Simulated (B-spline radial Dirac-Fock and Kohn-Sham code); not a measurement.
The ion Th³⁺ ([Rn] 5f1), inside a Watson sphere of charge −3 and radius 2.4 Å that stands in for a crystal. Level of theory: the impulse approximation on the Dirac–Fock momentum density (average of configuration); calculated with a radial B-spline solver.

What should this plot look like? The total Compton profile J(pz).

J(0) = 9.90 a.u.⁻¹; the profile falls to half at pz ≈ 2.2 a.u. and is 5.19 at 2 a.u. and 2.83 at 4.1 a.u. Its area over all pz is the number of electrons, 87.

Here it is:

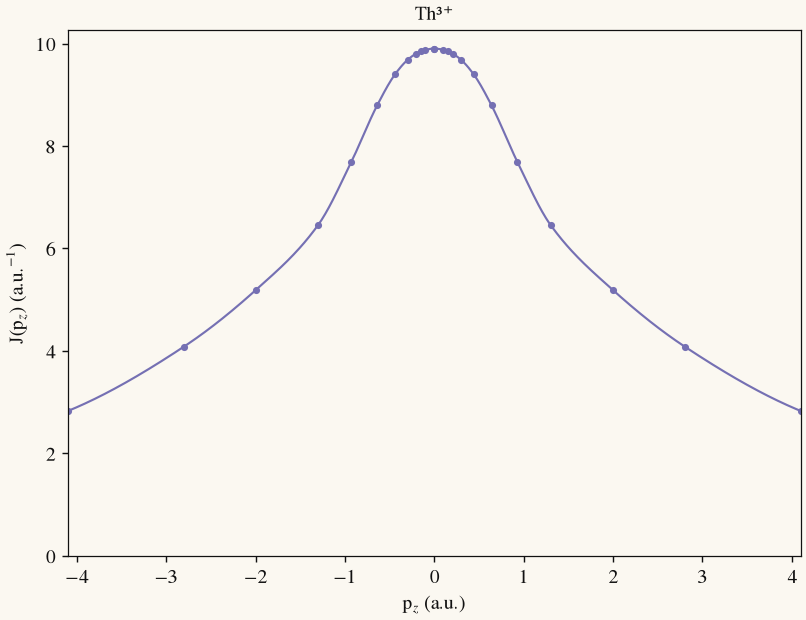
